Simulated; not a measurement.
```sh
dft run in.yaml --threads 2 --pin off --events-out ev --progress --plain --max-ram 22528MiB --backend cpu
```

```yaml
crystal:
  periodic: [false, false, false]
  atoms:
    - {symbol: N, position_ang: [0.147857, -2.742354, 1.708659]}
    - {symbol: C, position_ang: [0.094262, -1.765364, 1.099776]}
    - {symbol: In, position_ang: [-0.000399, 0.000373, -0.000370]}
    - {symbol: C, position_ang: [-1.396355, 0.198882, -1.532998]}
    - {symbol: N, position_ang: [-2.168614, 0.307545, -2.381486]}
    - {symbol: C, position_ang: [1.301330, 1.567280, 0.432524]}
    - {symbol: N, position_ang: [2.021930, 2.433648, 0.673906]}
basis:
  gaussian: {orbitals: def2-TZVPP}
total_charge: 1
magnetization: {spin_polarized: true, initial_magnetization: 1}
hamiltonian: {xc: r2scan, dispersion: d4}
```

Geometry: the geometry of the neutral molecule.

Work out the structure from the coordinates.

The species is C3InN3(+). It is an open-shell species. All atoms lie on one plane. Coordination: 3 C linear; 1 In trigonal planar.

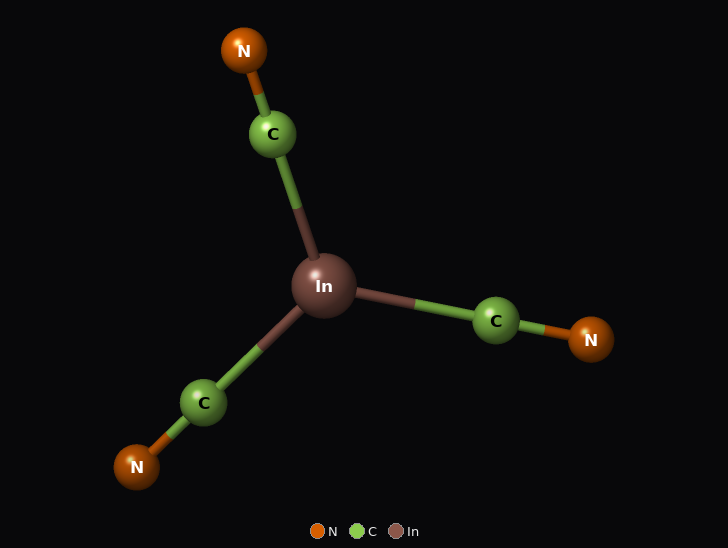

Cost: the r2SCAN-D4/def2-TZVPP run behind this (7 atoms in its input) took 2.2 min on 2 threads of AMD EPYC 7R13. The host was shared, and the program was a development build.
